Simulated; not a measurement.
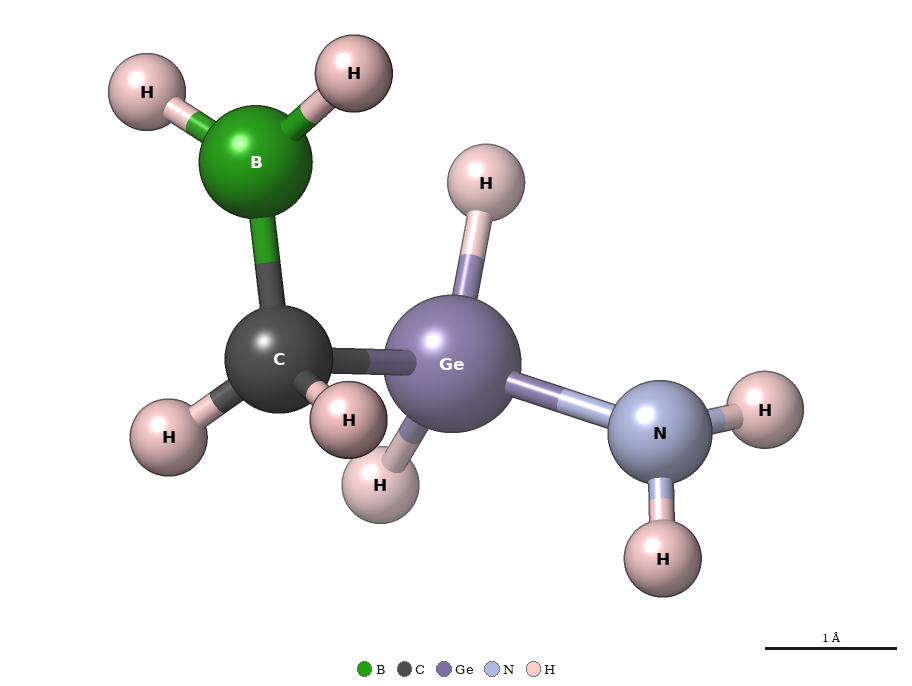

Atoms fade into the background with distance from the viewer. The computed structure is the end point of a PBE0-D4/def2-TZVP optimisation. No frequency run is at hand to confirm it as a minimum. Masses are those of the most abundant isotopes; constants are for the rigid equilibrium geometry.

> Classify the rotor and give the rotational constants (GHz).

An asymmetric top (C1): A = 8.90, B = 3.13, C = 2.83 GHz. Ray's parameter κ is −0.90, close to the prolate limit.

Timing: the PBE0-D4/def2-TZVP relaxation behind this (12 atoms in its input) took 25 s of wall time on 4 threads of Arm Neoverse V1. The host was shared with other jobs. The program was a development build.
